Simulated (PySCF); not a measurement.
Run report: C₇H₅O₃ (charge −1), spin–spin coupling calculation

C₇H₅O₃, charge −1, computed with PBE0/ANO-RCC-VDZP indirect spin-spin coupling, non-relativistic, gas phase (PySCF 2.14.0).

The geometry comes from this level: GFN2-xTB.

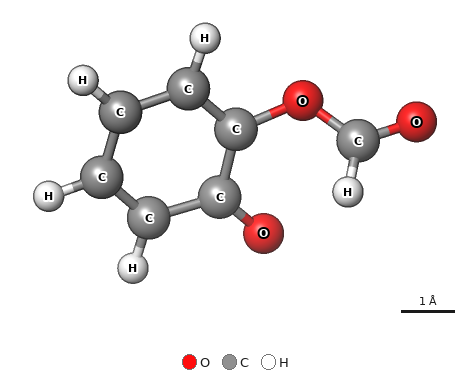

**Figure 1.** The input geometry (ball-and-stick view, seen at an oblique angle). Bond lengths as drawn: C–C 1.37 to 1.44 Å, C–H 1.08 to 1.10 Å and C–O 1.21 to 1.41 Å.

Input file:
```
{"job": {"kind": "j", "xc": "PBE0", "basis": "ANO-RCC-VDZP"}, "charge": -1, "multiplicity": 1}
O      3.476584     0.141678    -1.952747
C      2.438611     0.338610    -1.364948
O      1.497523    -0.570065    -1.266803
C      0.386976    -0.310528    -0.438271
C     -0.853728    -0.665928    -0.913636
C     -1.983919    -0.501063    -0.126591
C     -1.829607     0.020648     1.152242
C     -0.594432     0.369350     1.637363
C      0.606641     0.236750     0.874120
O      1.745184     0.558003     1.295092
H      2.195265     1.320013    -0.920342
H     -0.928583    -1.074380    -1.914240
H     -2.960124    -0.777321    -0.501989
H     -2.705941     0.153039     1.780105
H     -0.494863     0.769183     2.638736
```

The first line tells a small driver script what to run in PySCF; the rest is the geometry in Å.

Launched with:
```bash
OMP_NUM_THREADS=1 python <driver script> task.json out
```

What the program printed:
```
coarse grid: 13960 points
cycle   1  E = -494.7854976671  dE =  2.113e+00  |g| = 1.161e+00  |ddm| = 5.865e+00
cycle   2  E = -492.1914120037  dE =  2.594e+00  |g| = 3.028e+00  |ddm| = 8.856e+00
cycle   3  E = -494.8801717431  dE = -2.689e+00  |g| = 8.679e-01  |ddm| = 8.719e+00
cycle   4  E = -495.0755711885  dE = -1.954e-01  |g| = 1.374e-01  |ddm| = 1.042e+00
cycle   5  E = -495.0781532995  dE = -2.582e-03  |g| = 1.128e-01  |ddm| = 2.785e-01
cycle   6  E = -495.0806506110  dE = -2.497e-03  |g| = 3.617e-02  |ddm| = 1.386e-01
cycle   7  E = -495.0809137942  dE = -2.632e-04  |g| = 9.904e-03  |ddm| = 3.901e-02
cycle   8  E = -495.0809362627  dE = -2.247e-05  |g| = 2.989e-03  |ddm| = 1.301e-02
cycle   9  E = -495.0809379768  dE = -1.714e-06  |g| = 1.258e-03  |ddm| = 4.306e-03
final grid: 138944 points
cycle  10  E = -495.0690064845  dE = -1.547e-05  |g| = 1.405e-02  |ddm| = 4.303e-02
cycle  11  E = -495.0689166669  dE =  8.982e-05  |g| = 2.498e-02  |ddm| = 3.415e-02
cycle  12  E = -495.0690462613  dE = -1.296e-04  |g| = 2.873e-03  |ddm| = 2.414e-02
cycle  13  E = -495.0690480138  dE = -1.752e-06  |g| = 4.594e-04  |ddm| = 3.230e-03
cycle  14  E = -495.0690480546  dE = -4.086e-08  |g| = 1.417e-04  |ddm| = 5.783e-04
cycle  15  E = -495.0690480593  dE = -4.677e-09  |g| = 4.177e-05  |ddm| = 1.817e-04
cycle  16  E = -495.0690480596  dE = -2.930e-10  |g| = 2.259e-05  |ddm| = 5.555e-05
```

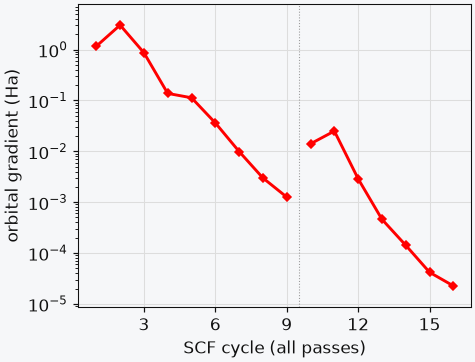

**Figure 2.** Convergence of the self-consistent field: orbital gradient against the SCF cycle. The dotted line marks the change from a coarse to the final integration grid. The first 9 cycles use a coarse grid, the final grid takes over at cycle 10, and the field converges after 16 cycles in all.

```
converged SCF energy = -495.0690480596

Indirect spin-spin couplings (Hz)
  i      j    bonds     total        FC       PSO       DSO        SD
  0 O   10 H    2    -14.187   -15.791     1.265     0.339         -
  1 C   10 H    1    202.604   201.849    -0.686     1.441         -
  1 C   11 H    4     -0.689    -0.670     0.153    -0.171         -
  1 C   12 H    5      0.263     0.331     0.163    -0.231         -
  1 C   13 H    6     -0.408    -0.350     0.166    -0.224         -
  2 O   10 H    2    -14.192   -15.222     0.909     0.122         -
  2 O   11 H    3     -4.632    -4.683     0.187    -0.136         -
  2 O   12 H    4     -0.928    -1.008    -0.061     0.141         -
  2 O   13 H    5      0.204     0.125    -0.087     0.166         -
  2 O   14 H    4     -0.927    -0.940    -0.166     0.180         -
  3 C   10 H    3      1.120     1.030    -0.264     0.354         -
  3 C   11 H    2     -2.572    -1.274    -1.188    -0.111         -
  3 C   12 H    3     12.373    12.565     0.200    -0.393         -
  3 C   13 H    4     -2.260    -2.110     0.181    -0.331         -
  3 C   14 H    3      8.331     8.378     0.320    -0.367         -
  4 C   11 H    1    130.567   128.994     0.517     1.056         -
  4 C   12 H    2      6.486     7.623    -0.846    -0.291         -
  4 C   13 H    3     11.637    11.918     0.193    -0.473         -
  4 C   14 H    4     -1.359    -1.185     0.233    -0.407         -
  5 C   11 H    2      3.840     4.917    -0.784    -0.293         -
  5 C   12 H    1    132.268   130.104     1.205     0.959         -
  5 C   13 H    2      4.507     5.624    -0.815    -0.302         -
  5 C   14 H    3     12.052    12.349     0.185    -0.482         -
  6 C   11 H    3     11.978    12.257     0.198    -0.477         -
  6 C   12 H    2      4.989     6.162    -0.843    -0.330         -
  6 C   13 H    1    123.166   121.623     0.597     0.946         -
  6 C   14 H    2      4.712     5.981    -0.957    -0.312         -
  7 C   11 H    4     -1.915    -1.715     0.204    -0.403         -
  7 C   12 H    3      9.935    10.280     0.138    -0.484         -
  7 C   13 H    2      5.028     6.357    -1.025    -0.304         -
  7 C   14 H    1    133.743   132.061     0.654     1.028         -
  8 C   11 H    3      6.649     6.778     0.232    -0.361         -
  8 C   12 H    4     -1.070    -0.941     0.192    -0.321         -
  8 C   13 H    3     10.613    10.782     0.190    -0.358         -
  8 C   14 H    2      1.617     2.571    -0.920    -0.033         -
  9 O   10 H    5     -1.814    -1.910     0.369    -0.273         -
  9 O   11 H    4     -0.729    -0.766    -0.180     0.217         -
  9 O   12 H    5      1.331     1.148    -0.020     0.203         -
  9 O   13 H    4     -0.462    -0.478    -0.179     0.195         -
  9 O   14 H    3     -0.708    -1.386     0.673     0.006         -
 10 H   11 H    5     -0.169     0.009     0.632    -0.811         -
 10 H   12 H    6     -0.238    -0.017     0.613    -0.834         -
 10 H   13 H    7     -0.198     0.008     0.544    -0.750         -
 11 H   12 H    3      7.730     7.850     0.210    -0.330         -
 11 H   13 H    4      1.140     1.634     1.315    -1.808         -
 11 H   14 H    5     -0.181     0.354     1.286    -1.820         -
 12 H   13 H    3      7.001     7.148     0.240    -0.387         -
 12 H   14 H    4      0.927     1.433     1.296    -1.802         -
 13 H   14 H    3      8.605     8.740     0.147    -0.282         -
```

Key numbers:

| quantity | value |
| --- | --- |
| outcome | converged |
| total energy | −495.069048 hartree |
| HOMO | −0.92 eV |
| LUMO | 3.70 eV |
| hardware | 1 CPU thread, shared host |
| wall time | 33 s |
| peak memory | 0.83 GiB |

Settings chosen away from the usual ones: PBE0/ANO-RCC-VDZP.

Hardware: one thread of Intel Xeon Platinum 8488C. The machine was shared with other jobs.
